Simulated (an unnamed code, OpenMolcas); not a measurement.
## How basis sets differ on C2H8BN (SMILES BN(C)C)

The species is C2H8BN (12 atoms), meant as a singlet with charge 0. As SMILES, `BN(C)C`. The shape is that of a PBE0-D4/def2-TZVP optimisation.

Each level gives the HOMO–LUMO gap (eV). The values are calculated.

```csv
level,kind,program,value (eV)
HF/ANO-R0 (sfX2C),Hartree–Fock,OpenMolcas,15.03
HF/ANO-RCC-MB (DKH2),Hartree–Fock,OpenMolcas,16.15
HF/ANO-S-MB,Hartree–Fock,OpenMolcas,15.18
HF/STO-3G,Hartree–Fock,unnamed code,17.88
HF/3-21G,Hartree–Fock,unnamed code,14.87
HF/cc-pVDZ,Hartree–Fock,OpenMolcas,14.33
```

The values span 14.33 to 17.88 eV. A Hartree–Fock LUMO above zero doesn't converge with the basis: it sinks as sets grow more diffuse. Orbital gaps aren't excitation energies.

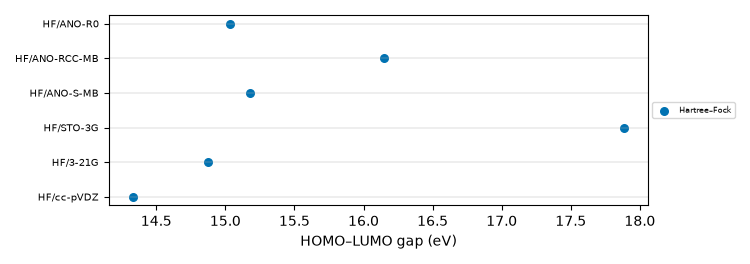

The values of the table, level by level.

The unnamed code was a development build.
